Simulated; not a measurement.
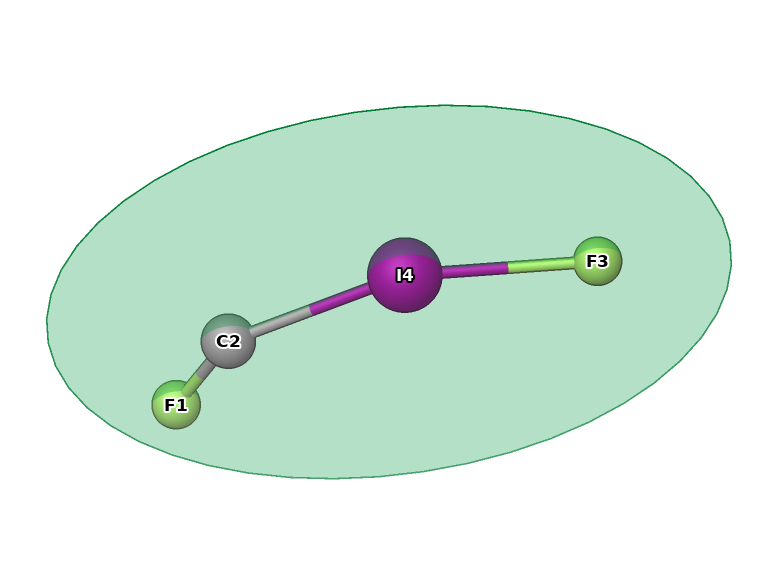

A disc through the centre of mass is drawn in. Distant atoms are faded towards the background colour. State: charge +1, singlet. The computed structure is the end point of a PBE-D4/def2-SVP optimisation. No frequency run is at hand to confirm it as a minimum.

### Is the plane of the disc a mirror plane of the structure?

Yes. The reflection leaves F1, C2, F3, I4 in place. The point group is Cs.

The calculation behind this (4 atoms in its input) needed 5.5 s of wall time on 2 threads of Intel Xeon Platinum 8259CL. The host was shared with other jobs. The program was a development build.
